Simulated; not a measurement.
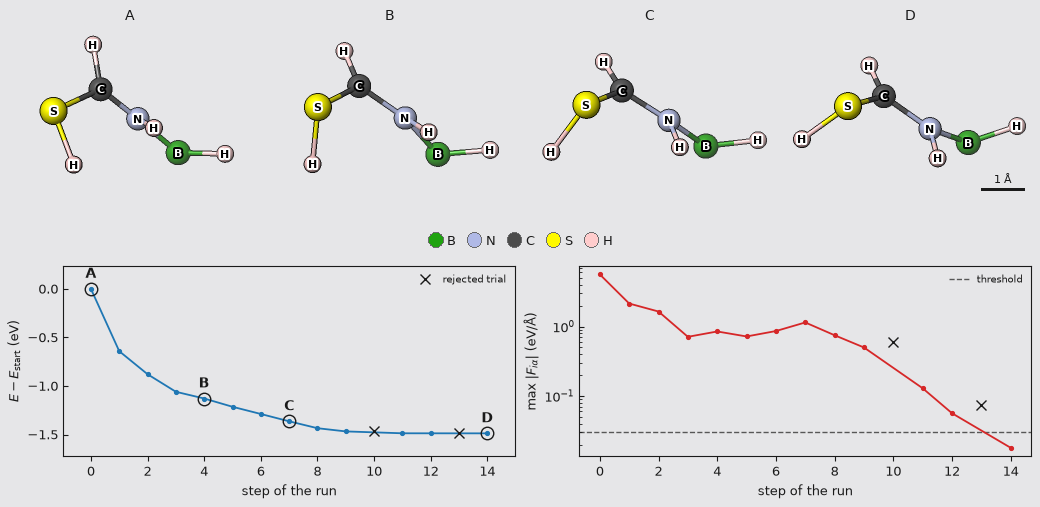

Frames of a relaxation of CH₄BNS, marked on the history of the run. Style: ball-and-stick. Shown at a tilt.



Method: RKS PBE-D4/def2-SVP. (force threshold 0.03 eV/Å; at most 250 steps)

Describe the path.

Answer. The energy falls by 1.488 eV in 12 accepted moves (14 points after the start). The largest force component goes from 5.6 to 0.018 eV/Å. The line search rejected the trial steps at points 10, 13 of the run, counted from 0. The atom that moves furthest after the best rigid fit is an H atom (1.35 Å). Largest moves by element: H 1.35 Å, N 0.54 Å, S 0.52 Å, B 0.34 Å, C 0.24 Å. Some distances before and after: C–N 1.237 → 1.357 Å, B–N 1.357 → 1.401 Å, H–S 1.343 → 1.385 Å, H–N 1.020 → 1.044 Å. Bond angles that change, for instance: B–N–C 178.1° → 143.1°, C–N–H 89.1° → 110.2°, B–N–H 89.7° → 106.0°. Among other motions, groups turn about C–S by about 100°. From step 0 to 4: an H atom moves most (0.54 Å), energy −1.129 eV. From step 4 to 7: an H atom moves most (0.56 Å), energy −0.235 eV. From step 7 to 14: an H atom moves most (0.36 Å), energy −0.124 eV.

```csv
step,"E − E(0), eV","largest force component, eV/Å",note
0,0.0000,5.6109,
1,-0.6417,2.1401,
2,-0.8790,1.6422,
3,-1.0597,0.7107,
4,-1.1290,0.8485,
5,-1.2142,0.7191,
6,-1.2884,0.8608,
7,-1.3638,1.1435,
8,-1.4348,0.7486,
9,-1.4679,0.4995,
10,-1.4620,0.5948,rejected
11,-1.4872,0.1294,
12,-1.4874,0.0566,
13,-1.4869,0.0739,rejected
14,-1.4878,0.0180,
```

Timing: the run behind this (8 atoms in its input) took 33 s of wall time on 2 threads of Intel Xeon Platinum 8259CL. The command was `dft run in.yaml --threads 2 --pin off --events-out ev --progress --plain --max-ram 4352MiB`. The host was shared with other jobs. The program was a development build.
